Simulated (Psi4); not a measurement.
# UHF/cc-pVDZ (density fitting with cc-pvtz-jkfit, sweep point 4) run of PH2 (SMILES [PH2])

What is the vertical ionisation energy of PH2 at UHF/cc-pVDZ (density fitting with cc-pvtz-jkfit, sweep point 4)? 

The results are computed with Psi4 1.11.

2 further runs of the same task are left out: 2 set aside as unsound or not needed. Runs told in other sessions of the task aren't counted.

## 1. The system as given

PH2: 3 atoms, total charge 0, spin state doublet. SMILES: `[PH2]`. The shape is that of a PBE0-D4/def2-TZVP optimisation.

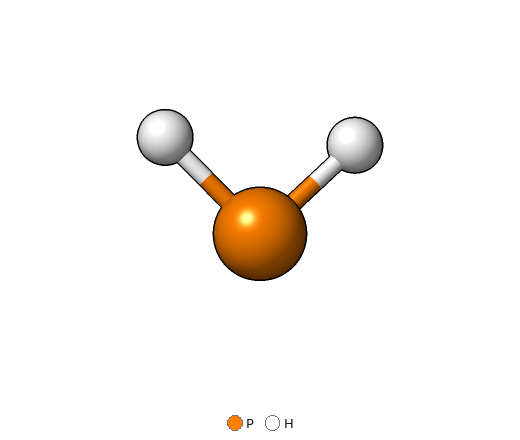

The structure, seen from a chosen angle (phosphorus orange, hydrogen white).

## 2. The energy at UHF/cc-pVDZ (density fitting with cc-pvtz-jkfit, sweep point 4)

Input file input.dat:

```
memory 1.6 GB

molecule {
  0 2
  P      0.525730    -0.309370     0.258210
  H      0.114640     1.051490     0.176750
  H     -0.640370    -0.742120    -0.434970
  symmetry c1
}

set reference uhf
set puream true
set scf_type df
set df_basis_scf cc-pvtz-jkfit
set maxiter 100

energy('hf/cc-pVDZ')
print_variables()
```

Launch:

```
$ psi4 input.dat output.dat -n 1
```

output.dat:

```text
[...]
  Running in c1 symmetry.
[...]
  Nuclear repulsion =   11.408385682516982
[...]
  Multiplicity = 2
[...]
  Nalpha       = 9
  Nbeta        = 8
[...]
    Number of basis functions: 28
[...]
   @DF-UHF iter   1:  -341.85259497831942   -4.68539e-01   4.51994e-03 DIIS/ADIIS
[...]
   @DF-UHF iter   9:  -341.87202376379054   -1.71679e-08   4.43197e-07 DIIS
[...]
   @S^2 Observed:                7.639960053E-01
[...]
    Orbital Energies [Eh]
    ---------------------
    Alpha Occupied:
       1A    -79.960749     2A     -7.502940     3A     -5.407013
       4A     -5.393827     5A     -5.392032     6A     -0.855656
       7A     -0.518990     8A     -0.427649     9A     -0.373905
    Alpha Virtual:
      10A      0.166865    11A      0.174019    12A      0.452868
      13A      0.472816    14A      0.575501    15A      0.583901
      16A      0.621116    17A      0.629318    18A      0.633308
      19A      0.717881    20A      0.763153    21A      0.989261
      22A      1.160864    23A      1.602588    24A      1.630628
      25A      1.726520    26A      1.817507    27A      2.265599
[...]
  @DF-UHF Final Energy:  -341.87202376379054
   => Energetics <=
    Nuclear Repulsion Energy =             11.4083856825169825
    One-Electron Energy =                -495.4249576397978672
    Two-Electron Energy =                 142.1445481934902659
    Total Energy =                       -341.8720237637905939
  UHF NO Occupations:
  HONO-2 :    7  A 1.9993405
  HONO-1 :    8  A 1.9938466
  HONO-0 :    9  A 1.0000000
  LUNO+0 :   10  A 0.0061534
  LUNO+1 :   11  A 0.0006595
[...]
 Multipole Moments:
 ------------------------------------------------------------------------------------
     Multipole            Electronic (a.u.)      Nuclear  (a.u.)        Total (a.u.)
 ------------------------------------------------------------------------------------
 L = 1.  Multiply by 2.5417464519 to convert [e a0] to [Debye]
 Dipole X            :          1.3469531           -1.5940472           -0.2470941
 Dipole Y            :         -0.7154786            0.8467280            0.1312494
 Dipole Z            :          0.0000000           -0.0000000            0.0000000
 Magnitude           :                                                    0.2797890
[...]
```

Run time: 1.8 s. Hardware: 1 thread of AMD EPYC 7B13 (Zen 3), shared host; peak memory 0.24 GiB.

## 3. The singlet cation

Input file h2p.dat:

```
memory 1600 MB

molecule {
  1 1
  P      0.525730    -0.309370     0.258210
  H      0.114640     1.051490     0.176750
  H     -0.640370    -0.742120    -0.434970
  symmetry c1
}

set globals {
  puream       true
  scf_type     df
  df_basis_scf cc-pvtz-jkfit
}

energy("hf/cc-pVDZ")
```

Launch:

```
$ psi4 -n 1 h2p.dat h2p.out
```

h2p.out:

```text
[...]
  Running in c1 symmetry.
[...]
  Nuclear repulsion =   11.408385682516982
[...]
  Multiplicity = 1
[...]
  Nalpha       = 8
  Nbeta        = 8
[...]
    Number of basis functions: 28
[...]
   @DF-RHF iter   1:  -341.49738804306116   -1.13332e-01   6.46066e-03 DIIS/ADIIS
[...]
   @DF-RHF iter   7:  -341.52946064795162   -1.48691e-09   1.92432e-07 DIIS
[...]
    Orbital Energies [Eh]
    ---------------------
    Doubly Occupied:
       1A    -80.345372     2A     -7.879343     3A     -5.772285
       4A     -5.769221     5A     -5.768118     6A     -1.139855
       7A     -0.824797     8A     -0.729110
[...]
  @DF-RHF Final Energy:  -341.52946064795162
   => Energetics <=
    Nuclear Repulsion Energy =             11.4083856825169825
    One-Electron Energy =                -489.4194866013424416
    Two-Electron Energy =                 136.4816402708737826
    Total Energy =                       -341.5294606479516233
[...]
 Multipole Moments:
 ------------------------------------------------------------------------------------
     Multipole            Electronic (a.u.)      Nuclear  (a.u.)        Total (a.u.)
 ------------------------------------------------------------------------------------
 L = 1.  Multiply by 2.5417464519 to convert [e a0] to [Debye]
 Dipole X            :          1.1362811           -1.5940472           -0.4577660
 Dipole Y            :         -0.6035720            0.8467280            0.2431560
 Dipole Z            :          0.0000000           -0.0000000            0.0000000
 Magnitude           :                                                    0.5183383
[...]
```

It took 1.9 s on 1 thread of AMD EPYC 7B13 (Zen 3), shared host; peak memory 0.24 GiB.

## 4. Outcome

At UHF/cc-pVDZ (density fitting with cc-pvtz-jkfit, sweep point 4):

```
                                          quantity          value
                         doublet PH2: total energy  -341.87202 Eh
                        doublet PH2: dipole moment         0.71 D
   doublet PH2: HOMO energy (highest over α and β)      -10.17 eV
    doublet PH2: LUMO energy (lowest over α and β)        1.32 eV
                                 doublet PH2: ⟨S²⟩          0.764
                      singlet cation: total energy  -341.52946 Eh
                       singlet cation: HOMO energy      -19.84 eV
                       singlet cation: LUMO energy       -8.53 eV
                     singlet cation: HOMO–LUMO gap       11.31 eV
vertical ionisation energy (to the singlet cation)       9.322 eV
```

What this shows: The vertical ionisation energy comes to 9.32 eV (899 kJ/mol).
